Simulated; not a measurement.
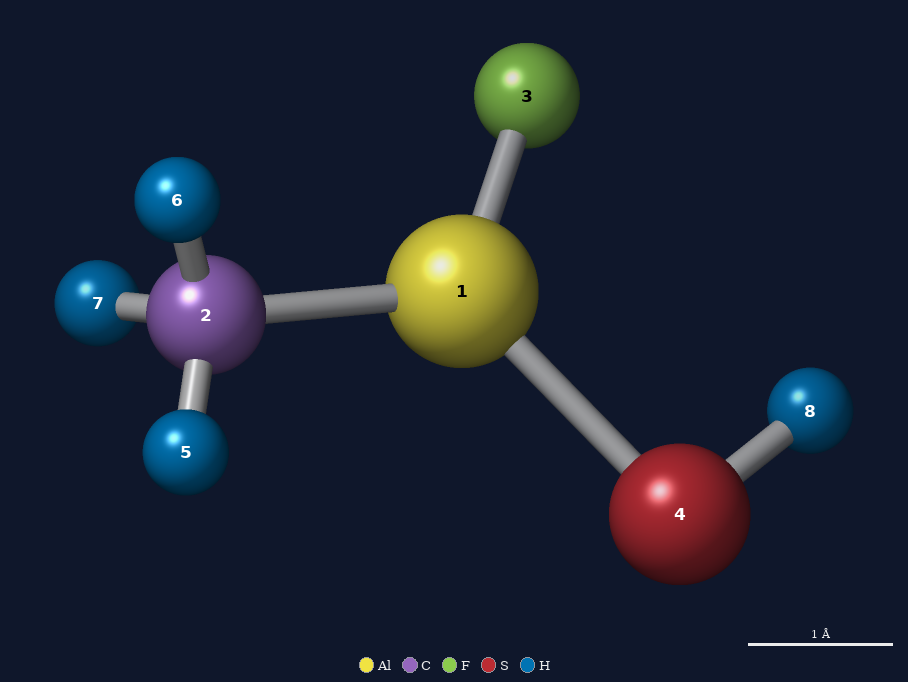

Orthographic view with a scale bar. The geometry was computed by an optimisation with PBE0-D4/def2-TZVP.

Give an XYZ file in the frame of the picture: x to the right, y up, z towards the viewer, origin at the mean of the atomic positions.

```xyz
8
CH4AlFS
Al   0.48   0.22  -0.28
C   -1.30   0.05   0.45
F    0.93   1.58  -1.10
S    1.99  -1.33  -0.10
H   -1.44  -0.90   0.96
H   -1.50   0.85   1.17
H   -2.06   0.14  -0.33
H    2.90  -0.61  -0.78
```

Time and hardware: the PBE0-D4/def2-TZVP relaxation behind this (8 atoms in its input) needed 26 s of wall time on 8 threads of Arm Neoverse V2. The host was shared, so the time is rough. The program was a development build.
